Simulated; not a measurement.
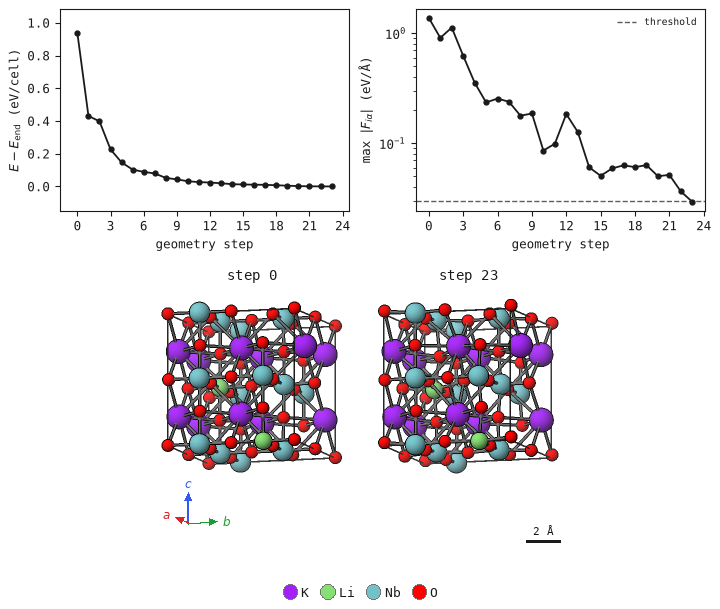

First and last geometry of a relaxation of a defect cell of composition K8Li2Nb6O24, with the history of the run. The picture is a ball-and-stick view of the cell of the calculation (origin shifted), seen from a free direction.

Level of theory: DFT, PBEsol, PAW, plane waves. (plane-wave cutoff 420 eV; k-point mesh 1 × 1 × 1; mesh shifted by (0.25, 0.25, 0.25); collinear spin; atoms relaxed in a fixed cell; force threshold 0.03 eV/Å; at most 80 steps)

Question: What do the curves and the structures tell?

Answer: It converged. The atom that moves furthest is an O atom (0.39 Å along [1 −1 2]). By element the largest moves are O 0.39 Å, K 0.18 Å, Li 0.18 Å, Nb 0.13 Å. The lattice vectors keep their values. Among the contacts that change: K–O 2.820 → 3.189 Å, K–O 2.869 → 3.192 Å, Nb–O 1.954 → 2.277 Å, Nb–O 2.027 → 2.279 Å. Among the angles between lasting bonds that change: O–Li–O 88.4° → 64.3°, Li–O–Nb 177.5° → 156.8°, K–O–Li 91.4° → 109.8°. The energy falls by 0.936 eV per cell of the calculation in 23 geometry steps. The largest force component goes from 1.4 to 0.029 eV/Å. The program noted that the starting moments weren't kept. The run may lie on a higher electronic state than the lowest, so the end point isn't shown to be the ground-state structure.

```csv
step,"E − E(0), meV/atom","largest force component, eV/Å"
0,0.00,1.3751
1,-12.63,0.9066
2,-13.46,1.1242
3,-17.75,0.6228
4,-19.73,0.3549
5,-20.83,0.2348
6,-21.18,0.2548
7,-21.42,0.2379
8,-22.10,0.1779
9,-22.32,0.1864
10,-22.61,0.0859
11,-22.74,0.0989
12,-22.80,0.1842
13,-22.91,0.1268
14,-23.06,0.0604
15,-23.10,0.0506
16,-23.13,0.0591
17,-23.16,0.0630
18,-23.22,0.0607
19,-23.29,0.0633
20,-23.34,0.0502
21,-23.39,0.0516
22,-23.39,0.0365
23,-23.40,0.0294
```

Limits of the set-up: the periodic images lie only 8.0 Å apart, so the values are limited by the cell's size.

Time and hardware: the PBEsol relaxation behind this (40 atoms in its input) took 51 s of wall time on one NVIDIA GB200 GPU, with 8 threads of Arm Neoverse V2. Launch command: `dft run in.yaml --threads 8 --pin off --max-ram 118750MiB --runs-dir r --events-out ev --progress --plain --backend cuda --devices 0, --max-vram 170GiB`. The host was shared, and the program was a development build.
